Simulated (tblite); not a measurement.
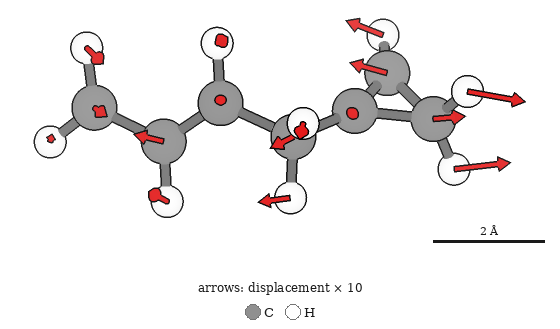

A relaxation of C₇H₉ (multiplicity 2). The starting structure is drawn; red arrows show the displacements, 10 times their true length. The two geometries are superimposed by the best rigid fit.

A ball-and-stick model, seen from a free direction.

Method: GFN2-xTB geometry optimisation, gas phase (tblite). 

Q: Describe the change and its energy.

A: Over 51 geometry steps the energy falls by 9.83 kcal/mol. The atom that moves furthest after the best rigid fit is an H atom (0.11 Å). By element the largest moves are H 0.11 Å, C 0.07 Å. Some distances before and after: C–C 1.448 → 1.369 Å, C–C 1.430 → 1.503 Å, C–C 1.322 → 1.377 Å, C–C 1.512 → 1.487 Å. Bond angles that change, for instance: H–C–H 118.1° → 113.3°, C–C–H 148.4° → 144.0°, C–C–C 156.6° → 152.7°. Cost: 0.25 s on 1 thread of Arm Neoverse V1, with other jobs on the host.
